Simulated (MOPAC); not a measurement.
# MNDOD run of CH5AlOS (SMILES [CH3][Al]([OH])[SH])

What is the vertical ionisation energy of CH5AlOS at MNDOD? 

Program for the calculation: MOPAC 23.2.5.

1 further run of the same task is left out (set aside as unsound or not needed).

## (1) Starting point

CH5AlOS: 9 atoms, total charge 0, spin state singlet. As SMILES, `[CH3][Al]([OH])[SH]`. The shape was relaxed beforehand at MNDOD. This is one conformer, not always the lowest.

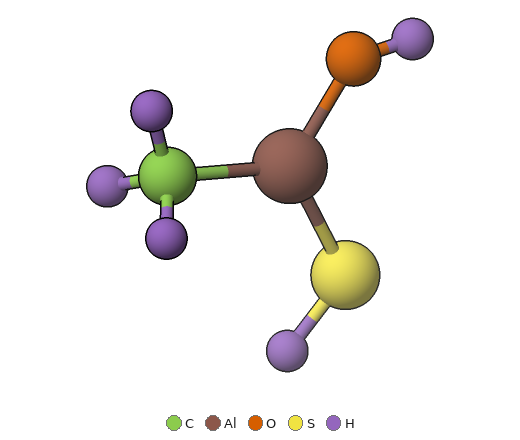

Viewed from a chosen angle; carbon green, aluminium brown, oxygen orange, sulfur yellow, hydrogen purple.

## (2) The harmonic vibrations at MNDOD

calc.mop

```
MNDOD SINGLET FORCE THERMO THREADS=1 AUX(PRECISION=6)
CH5AlOS, MNDOD

C     -0.056671 +1     0.814739 +1    -1.117569 +1
Al     0.199985 +1    -0.415326 +1     0.380083 +1
O      1.636426 +1    -1.436091 +1     0.337451 +1
S     -1.135337 +1    -0.554235 +1     1.979447 +1
H     -1.005427 +1     0.593297 +1    -1.669526 +1
H     -0.117273 +1     1.877145 +1    -0.769334 +1
H      0.781550 +1     0.751770 +1    -1.854820 +1
H      1.950329 +1    -2.087257 +1     0.940780 +1
H     -2.163716 +1     0.296070 +1     1.842510 +1
```

Started as:

```bash
$ mopac calc.mop
```

calc.out:

```text
MOPAC v23.2.5
MNDOD CALCULATION RESULTS
[...]
           Empirical Formula: C H5 O Al S  =     9 atoms
      MOLECULAR POINT GROUP   :   Cs
[...]
 DIPOLE           X         Y         Z       TOTAL
 POINT-CHG.     0.914    -1.019    -0.001     1.369
 HYBRID        -0.938     0.139     0.001     0.948
 SUM           -0.024    -0.880     0.001     0.881
          GRADIENT NORM =   0.04140
[...]
          ZERO POINT ENERGY      39.582 KCAL/MOL
[...]
 FREQUENCY           189.30         C 1 -- Al2         +21.9% (215.3%)     10.6%
[...]
 FREQUENCY           221.46         C 1 -- Al2         +26.5% (151.8%)      0.0%
[...]
 FREQUENCY          3189.61         C 1 -- H 6         +49.2% ( 72.0%)     96.6%
[...]
 FREQUENCY          3201.64         C 1 -- H 7         +54.0% ( 75.4%)     98.8%
[...]
 FREQUENCY          3263.05         C 1 -- H 7         +45.9% ( 65.7%)     98.0%
[...]
 FREQUENCY          4039.47         O 3 -- H 8         +99.6% (100.0%)     99.9%
[...]
   TEMP. (K)   PARTITION FUNCTION   H.O.F.    ENTHALPY  HEAT CAPACITY ENTROPY
                                   KCAL/MOL   CAL/MOLE    CAL/K/MOL  CAL/K/MOL
 298.00  VIB.     0.1011D+02                  2251.5110    16.1460    12.1525
         ROT.     0.1487D+06                   888.3052     2.9809    26.6481
         INT.     0.1503D+07                  3139.8162    19.1269    38.8006
         TRA.     0.8545D+27                  1480.5087     4.9681    39.4702
         TOT.                     -117.237    4620.3249    24.0950    78.2708
 200.00  VIB.     0.3049D+01                   905.4835    11.0805     6.7425
         ROT.     0.8174D+05                   596.1780     2.9809    25.4594
[...]
           FORCE CONSTANT IN CARTESIAN COORDINATES (Millidynes/A)
    ATOM   CHEMICAL       X               Y               Z
   NUMBER   SYMBOL  FORCE CONSTANT  FORCE CONSTANT  FORCE CONSTANT
      1       C        5.852133        7.904616        7.643945
      2      Al        4.784320        5.362697        0.859915
      3       O        9.475437        3.820011        0.222772
      4       S        2.864383        5.364684        0.109515
      5       H        1.350847        1.818943        3.968711
      6       H        1.349137        1.821842        3.967521
      7       H        1.345100        5.086467        0.696903
      8       H        8.468498        0.999871        0.088709
      9       H        1.699397        3.543789        0.045763
[...]
 * JOB ENDED NORMALLY *
[...]
```

It took 0.3 s on 1 thread of Arm Neoverse N1, shared host.

## (3) The doublet cation: the energy at MNDOD

calc.mop

```
MNDOD CHARGE=1 DISP 1SCF DOUBLET UHF AUX(PRECISION=9) THREADS=1
CH5AlOS energy

C -0.056671 1 0.814739 1 -1.117569 1
Al 0.199985 1 -0.415326 1 0.380083 1
O 1.636426 1 -1.436091 1 0.337451 1
S -1.135337 1 -0.554235 1 1.979447 1
H -1.005427 1 0.593297 1 -1.669526 1
H -0.117273 1 1.877145 1 -0.769334 1
H 0.781550 1 0.751770 1 -1.854820 1
H 1.950329 1 -2.087257 1 0.940780 1
H -2.163716 1 0.296070 1 1.842510 1
```

Started as:

```bash
$ mopac calc.mop
```

calc.out:

```text
MOPAC v23.2.5
MNDOD CALCULATION RESULTS
[...]
           Empirical Formula: C H5 O Al S  =     9 atoms
      MOLECULAR POINT GROUP   :   Cs
[...]
     SCF FIELD WAS ACHIEVED
[...]
                              SUM =        111.37975 KCAL/MOL = FINAL HEAT OF FORMATION
          TOTAL ENERGY            =       -751.82500 EV
          ELECTRONIC ENERGY       =      -1972.84914 EV
          CORE-CORE REPULSION     =       1221.02414 EV
          COSMO AREA              =        125.90 SQUARE ANGSTROMS
          COSMO VOLUME            =        114.71 CUBIC ANGSTROMS
          IONIZATION POTENTIAL    =         16.011859 EV
          ALPHA SOMO LUMO (EV)    =        -16.445 -4.490
          BETA  SOMO LUMO (EV)    =        -16.012 -9.622
          NO. OF ALPHA ELECTRONS  =         12
          NO. OF BETA  ELECTRONS  =         11
          MOLECULAR WEIGHT        =         92.0914         POINT GROUP:  Cs
[...]
                             CARTESIAN COORDINATES
   1    C       -0.056671000     0.814739000    -1.117569000
   2   Al        0.199985000    -0.415326000     0.380083000
   3    O        1.636426000    -1.436091000     0.337451000
   4    S       -1.135337000    -0.554235000     1.979447000
   5    H       -1.005427000     0.593297000    -1.669526000
   6    H       -0.117273000     1.877145000    -0.769334000
   7    H        0.781550000     0.751770000    -1.854820000
   8    H        1.950329000    -2.087257000     0.940780000
   9    H       -2.163716000     0.296070000     1.842510000
           Empirical Formula: C H5 O Al S  =     9 atoms
      MOLECULAR POINT GROUP   :   Cs
[...]
              NET ATOMIC CHARGES AND DIPOLE CONTRIBUTIONS
  ATOM NO.   TYPE          CHARGE      No. of ELECS.   s-Pop       p-Pop       d-Pop
    1          C          -0.130301        4.1303     1.25802     2.87228
    2         Al           0.416032        2.5840     0.82388     1.37616     0.38392
    3          O          -0.390924        6.3909     1.73538     4.65554
    4          S           0.585349        5.4147     1.52931     3.86084     0.02450
    5          H           0.057969        0.9420     0.94203
    6          H           0.056662        0.9433     0.94334
    7          H           0.106762        0.8932     0.89324
    8          H           0.254217        0.7458     0.74578
    9          H           0.044233        0.9558     0.95577
 DIPOLE           X         Y         Z       TOTAL
 POINT-CHG.    -3.503     0.498     2.958     4.612
 HYBRID        -0.155    -0.031     0.192     0.249
 SUM           -3.657     0.467     3.151     4.850
[...]
                    (S**2)  =    0.770752
[...]
 * JOB ENDED NORMALLY *
[...]
```

Wall time 0.04 s (1 thread of Arm Neoverse N1, shared host).

## (4) Outcome

Level: MNDOD.

| quantity | value |
| --- | --- |
| run 2, MNDOD: heat of formation | -117.2 kcal/mol |
| run 2, MNDOD: lowest harmonic wavenumber | 189 cm⁻¹ |
| run 2, MNDOD: highest harmonic wavenumber | 4039 cm⁻¹ |
| run 2, MNDOD: zero-point energy | 165.6 kJ/mol |
| doublet cation: total energy | -27.62906 Eh |
| doublet cation: HOMO energy (over α and β) | -16.01 eV |
| doublet cation: LUMO energy (over α and β) | -9.62 eV |
| doublet cation: heat of formation | 111.4 kcal/mol |
| doublet cation: ⟨S²⟩ | 0.771 |
| vertical ionisation energy (to the doublet cation) | 9.914 eV |

Removing an electron at fixed nuclei costs 9.91 eV (229 kcal/mol). All 21 modes (run 2, MNDOD) are real, so the shape is a minimum at this level.
